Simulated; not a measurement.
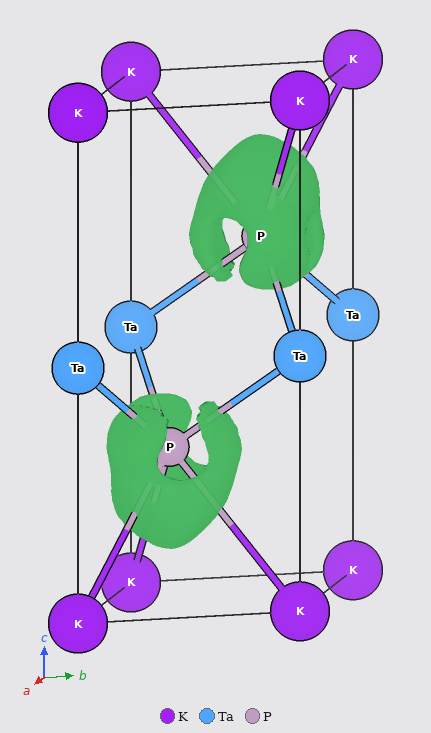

KTaP2. Isosurface of the electron localisation function at 0.8 (green), seen slightly off an axis. Core shells and regions of very low density are left out. Sticks mark near contacts.

Space group P-3m1; a structure generated by program, which may or may not match a known phase.

Computed with DFT PBE, scalar-relativistic, plane waves, PAW.

Core electrons are frozen (PAW), and the valence fields are smoothed inside the atomic spheres.

> Describe the localisation domains.

The ELF exceeds this value in two regions wrapped around P (the valence shell of each), counted in one cell of 4 atoms. Any copies at cell faces, edges or corners count once.

Values along some short contacts:
Ta–P (2.55 Å): the ELF peaks at about 0.85 in the valence shell of P, 0.9 Å from its nucleus, and is about 0.50 at the midpoint. K–P (3.22 Å): the ELF peaks at about 0.90 in the valence shell of P, 0.9 Å from its nucleus, and drops to about 0.05 between the two atoms: no localised pair shows between them.

Run time: the PBE cell relaxation behind this (4 atoms in its input) took 51 s of wall time on one thread of Arm Neoverse V1, with a peak memory of 0.46 GiB. The host was shared with other jobs. The program was a development build.
